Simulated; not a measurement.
CH$_{7}$GaGeO: molecular dynamics

CH$_{7}$GaGeO, SMILES [CH3][Ga]([OH])[GeH3], set up with RKS r2SCAN, rpa/6-31G*.

The geometry comes from this level: PBE0-D4/def2-TZVP.

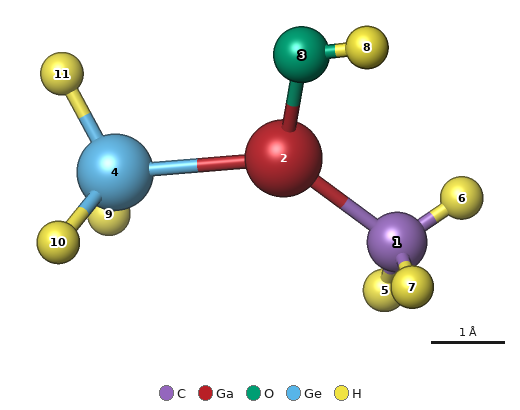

Fig. 1: The structure as given in the input (ball-and-stick view, seen at a tilt; atoms are numbered from 1 in the order of the input). Sticks mark near contacts. Bond lengths as drawn: C–Ga 1.97 Å, C–H 1.09 Å, Ga–Ge 2.44 Å, Ga–O 1.80 Å, Ge–H 1.54 Å and H–O 0.96 Å.

Input file
```yaml
crystal:
  periodic: [false, false, false]
  atoms:
    - {symbol: C, position_ang: [-0.164226, 1.912847, 0.391789]}
    - {symbol: Ga, position_ang: [0.331484, 0.010379, 0.289488]}
    - {symbol: O, position_ang: [1.752332, -0.530718, 1.249324]}
    - {symbol: Ge, position_ang: [-0.651684, -1.813835, -0.990774]}
    - {symbol: H, position_ang: [-1.168309, 2.091390, 0.005484]}
    - {symbol: H, position_ang: [-0.114816, 2.268377, 1.423595]}
    - {symbol: H, position_ang: [0.539067, 2.505904, -0.199723]}
    - {symbol: H, position_ang: [2.175238, 0.166761, 1.755001]}
    - {symbol: H, position_ang: [-2.180344, -1.659304, -1.108838]}
    - {symbol: H, position_ang: [-0.094132, -1.821084, -2.427554]}
    - {symbol: H, position_ang: [-0.359110, -3.187816, -0.367292]}
basis:
  gaussian: {orbitals: "6-31G*"}
hamiltonian: {xc: {name: r2SCAN}}
correlation: {method: rpa}
md: {timestep: 0.5 fs, n_steps: 20, ensemble: nve, temperature: 700, initial_velocities: maxwell_boltzmann, seed: 791}
```

Command:
```bash
dft run in.yaml --threads 4 --pin off --events-out ev --progress --plain --max-ram 10444MiB
```

The program's output
```
Error: forces are implemented only for Hartree–Fock and Kohn–Sham states of molecules, for MP2, coupled cluster and FCI on these and for active spaces without a correction or with SC-NEVPT2: ask for no forces
```

Outcome

```csv
quantity,value
outcome,refused by the program
hardware,"4 threads of Arm Neoverse V1, 23 GiB of memory available, shared host"
```

The program refused the input: “forces are implemented only for Hartree–Fock and Kohn–Sham states of molecules, for MP2, coupled cluster and FCI on these and for active spaces without a correction or with SC-NEVPT2: ask for no forces”

The run behind this (11 atoms in its input) lasted 0.05 s of wall time on 4 threads of Arm Neoverse V1. The machine was shared, and the program was a development build.
